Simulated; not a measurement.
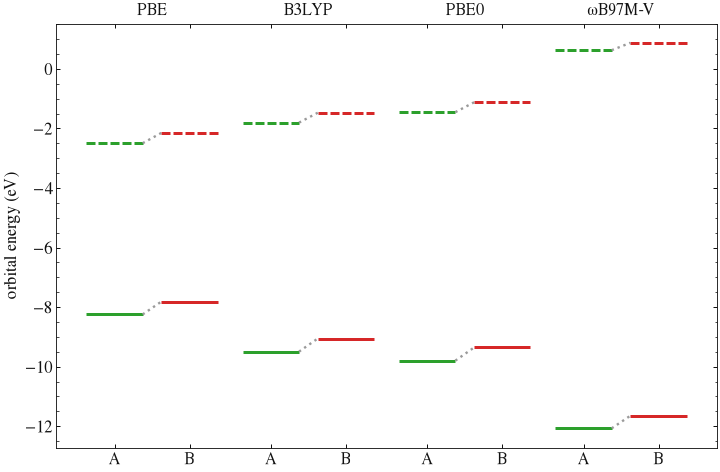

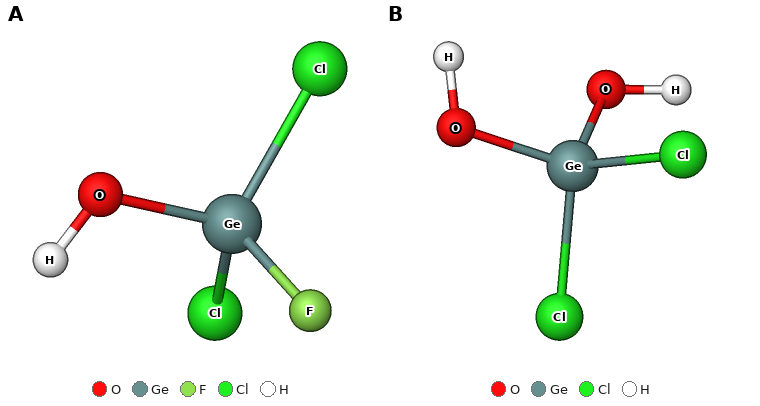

One change: A, GeHOCl₂F (SMILES [OH][Ge]([F])([Cl])[Cl]), becomes B, GeH₂O₂Cl₂ (SMILES [OH][Ge]([OH])([Cl])[Cl]). F on Ge is replaced by OH. HOMO (solid) and LUMO (dashed) computed in def2-TZVPP at PBE0-D4/def2-TZVP geometries, both minima by their frequencies, gas phase. Empty levels above zero depend strongly on the basis.

Question: What does the change do to HOMO and LUMO?

Answer: PBE: the HOMO rises by 0.43 eV, the LUMO rises by 0.35 eV, and the separation goes from 5.75 to 5.67 eV. B3LYP: the HOMO rises by 0.44 eV, the LUMO rises by 0.33 eV, and the separation goes from 7.69 to 7.58 eV. PBE0: the HOMO rises by 0.44 eV, the LUMO rises by 0.33 eV, and the separation goes from 8.34 to 8.23 eV. ωB97M-V: the HOMO rises by 0.43 eV, the LUMO rises by 0.25 eV, and the separation goes from 12.70 to 12.52 eV.

Question: Do the functionals agree on the effect?

Answer: They agree on the direction for both levels; the HOMO shift lies between 0.43 and 0.44 eV and the LUMO shift between 0.25 and 0.35 eV, while the separations themselves differ by up to 6.9 eV between functionals.
